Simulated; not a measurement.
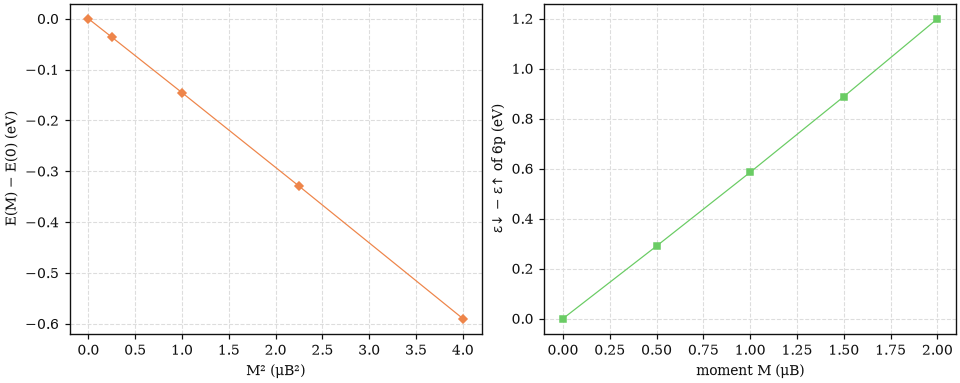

For Bi⁺ in [Xe] 4f14 5d10 6s2 6p2, the spin moment of the 6p shell is fixed at a series of values. Method: scalar-relativistic Kohn-Sham, LDA (Slater exchange, Perdew-Wang correlation), spin-polarised, spherical densities, point nucleus; computed with the in-house radial solver. The plot shows the energy and the exchange splitting.

**What is the spin-polarisation energy, and which exchange integral follows?**

The energy falls with the moment, to −0.590 eV at M = 2 μB, the largest moment run, in line with Hund's first rule (at fractional spins the functional's fractional-spin error adds to the fall). A fit E = −I M²/4 gives an exchange integral I of about 0.59 eV, and the exchange splitting grows nearly in proportion to M, to 1.20 eV (0.60 eV per μB).

Time and hardware: 5 timed runs behind this took 0.36 s of wall time each, on one thread (processor not recorded).
